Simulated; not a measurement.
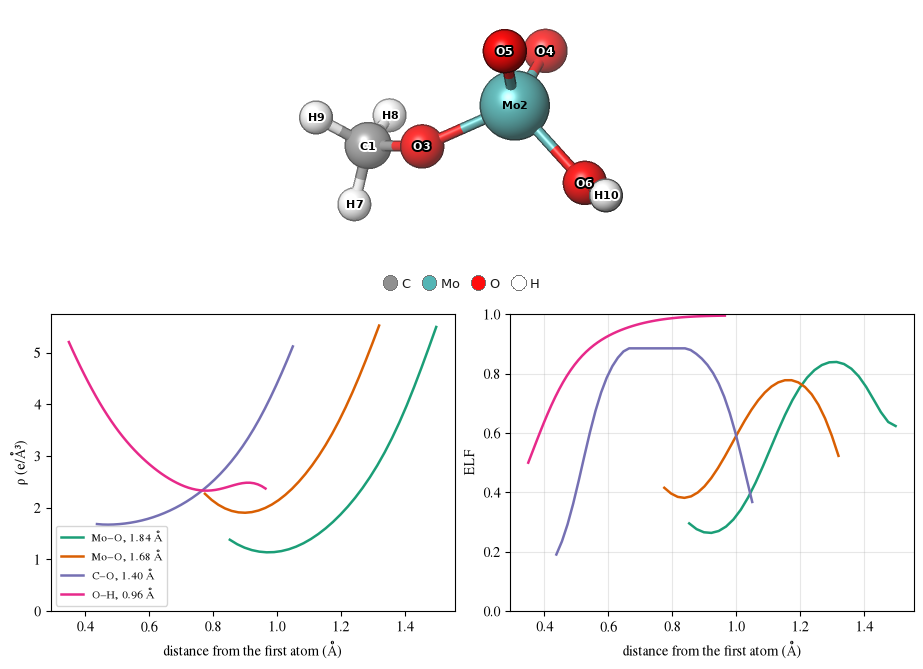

The picture shows: CH₄MoO₄. Electron density and ELF along straight lines between neighbouring atoms. The curves leave out the atomic cores. The structure is drawn too.

Geometry: PBE0-D4/def2-SVP; core potentials replace the inner electrons of Mo.

Method: isolated molecule in a Gaussian basis; Kohn-Sham density functional theory, functional PBE0.

The calculation's input:

```
crystal:
  periodic: [false, false, false]
  atoms:
    - symbol: C
      position_ang: [-0.350298, -1.542688, 1.041122]
    - symbol: Mo
      position_ang: [-0.075185, 0.969059, -0.694108]
    - symbol: O
      position_ang: [0.022220, -0.238414, 0.695798]
    - symbol: O
      position_ang: [-0.822728, 0.230079, -1.998909]
    - symbol: O
      position_ang: [-0.996201, 2.290818, -0.229290]
    - symbol: O
      position_ang: [1.642355, 1.519619, -1.186203]
    - symbol: H
      position_ang: [0.528147, -2.079261, 1.433335]
    - symbol: H
      position_ang: [-0.743353, -2.091113, 0.168660]
    - symbol: H
      position_ang: [-1.123928, -1.513514, 1.825071]
    - symbol: H
      position_ang: [2.002070, 2.404215, -1.052476]
basis:
  gaussian:
    orbitals: def2-SVPD
magnetization:
  spin_polarized: false
hamiltonian:
  xc: pbe0
output: {forces: true, orbitals: {seedname: orbitals}}
```

Command:

```sh
dft run input.yaml --threads 2 --pin off --max-ram 5220MiB --events-out events.jsonl --progress --plain --runs-dir runs
```

Question: Compare the contacts.

Answer: Mo–O (1.84 Å): ρ at the midpoint is about 1.2 e/Å³; the ELF peaks at about 0.85 in the valence shell of O, 0.5 Å from its nucleus, and drops to about 0.25 between the two atoms.
Mo–O (1.68 Å): ρ at the midpoint is about 2 e/Å³; the ELF peaks at about 0.80 in the valence shell of O, 0.5 Å from its nucleus, and drops to about 0.40 between the two atoms.
C–O (1.40 Å): the density is about 2.1 e/Å³ at the midpoint, with its minimum of 1.7 e/Å³ about 0.5 Å from C; the ELF peaks at about 0.90 between the atoms: a shared but strongly polarised pair.
O–H (0.96 Å): ρ at the midpoint is about 3.7 e/Å³; the ELF climbs to about 1 towards the hydrogen, as it does in any bond to H; a covalent bond by its length.

Timing: the run behind this (10 atoms in its input) took 7.5 s of wall time on 2 threads of Arm Neoverse V1. The host was shared, and the program was a development build.
